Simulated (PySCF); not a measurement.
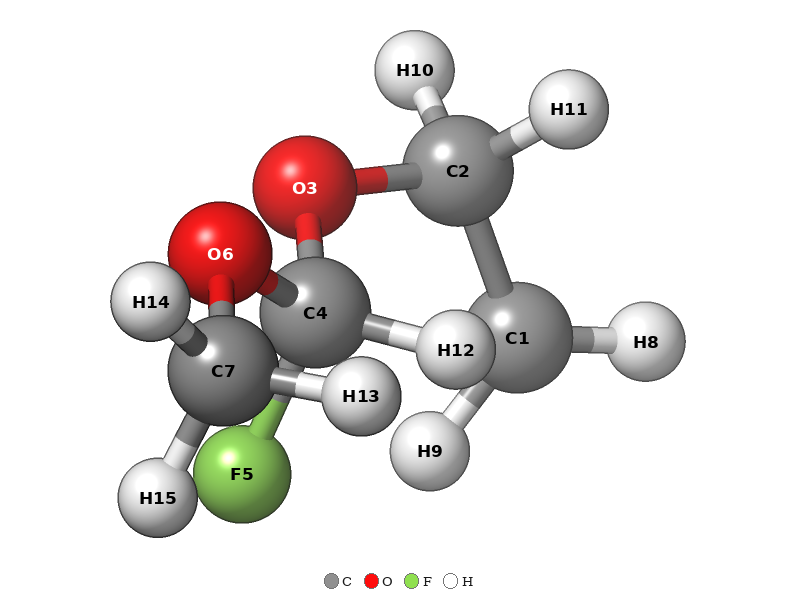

The species is neutral and a spin doublet. Computed geometry: GFN2-xTB optimisation. No frequency run is at hand to confirm it as a minimum. Method: UKS B3LYP, pcH-1 on C F H O, non-relativistic (PySCF 2.14.0).

Give the isotropic hyperfine couplings (Fermi-contact term alone) of C1, C2, O3, C4, F5, O6, C7, H8, H9, H10, H11, H12, H13, H14, H15.

```csv
atom,isotope,a_iso (MHz)
C1,13C,88.6
C2,13C,−38.3
O3,17O,−7.2
C4,13C,−0.5
F5,19F,−1.3
O6,17O,−0.1
C7,13C,0.4
H8,1H,−63.1
H9,1H,−64.1
H10,1H,155.7
H11,1H,91.4
H12,1H,1.9
H13,1H,0.0
H14,1H,0.0
H15,1H,0.0
```

Time and hardware: the PySCF run behind this (15 atoms in its input) took 77 s of wall time on one thread of Arm Neoverse N1, with a peak memory of 1 GiB. The host was shared with other jobs.
